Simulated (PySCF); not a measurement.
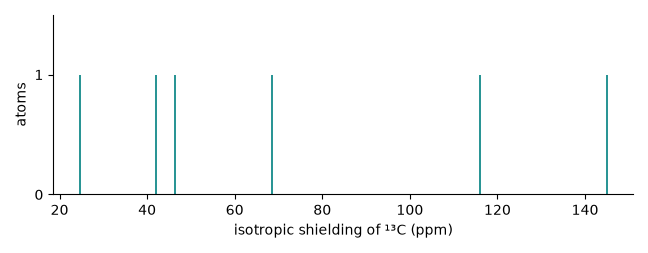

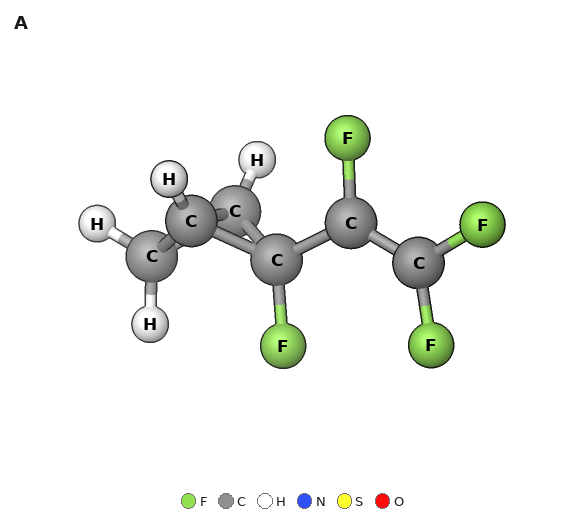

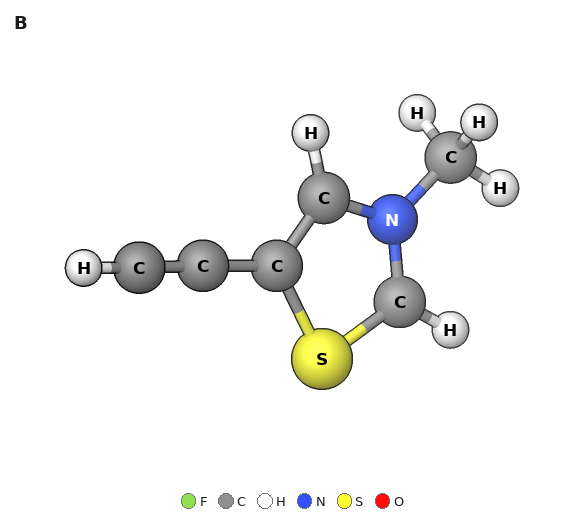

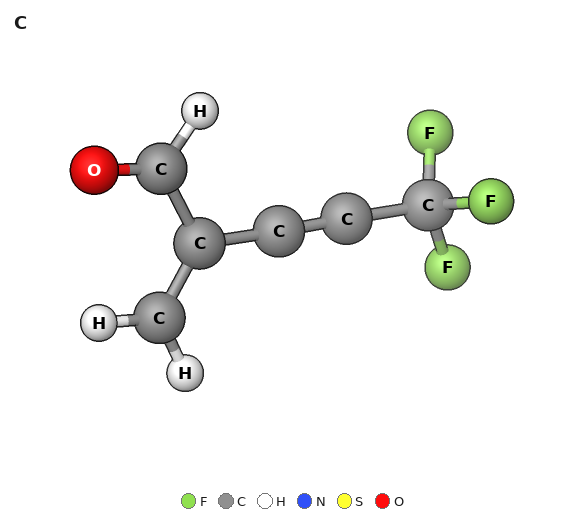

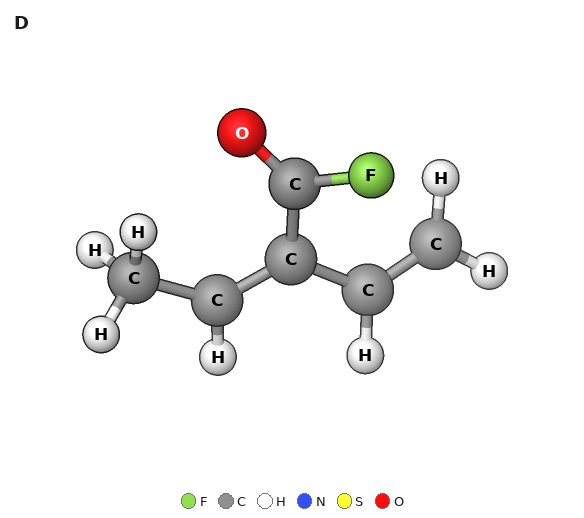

The sticks are computed shieldings of one of the molecules, for one fixed geometry (GFN2-xTB) with near-equal lines merged to their mean. Low shielding means a high chemical shift. Method: GIAO PBE0/pcSseg-1 NMR shielding, non-relativistic, gas phase (PySCF 2.14.0).

**Which molecule gives this pattern?**

B, `C#Cc1c[n+](C)cs1`. Its 6 C atoms give lines at 24.6, 42.0, 46.5, 68.5, 116.1, 145.0 ppm.

Cost: 4 timed runs behind this (PBE0/pcSseg-1 NMR shielding; inputs of 13 to 15 atoms) needed 20 to 26 s of wall time each, on one thread of Arm Neoverse V1. The hosts were shared with other jobs, which can slow a run.
